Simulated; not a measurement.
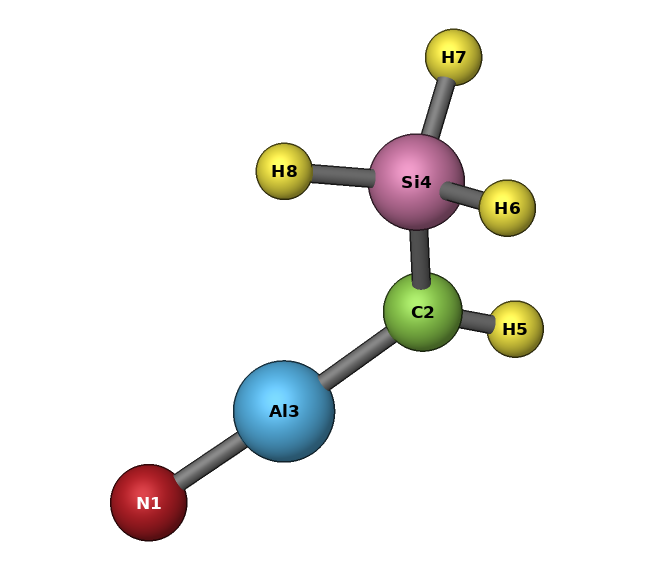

The questions are on Mulliken charges. The geometry was computed by an optimisation with PBE0-D4/def2-TZVP. No frequency run is at hand to confirm it as a minimum. Level of theory: RKS PBE0-D4/def2-TZVP.

List the Mulliken charges.

```csv
atom,value (e)
N1,−0.30
C2,−0.35
Al3,0.36
Si4,0.16
H5,0.17
H6,−0.01
H7,−0.01
H8,−0.02
```

Mulliken values depend strongly on the basis set and can even reverse the polarity of a bond.

The PBE0-D4/def2-TZVP run behind this (8 atoms in its input) took 32 s (wall time) on 2 threads of Arm Neoverse V1. The host was shared, and the program was a development build.
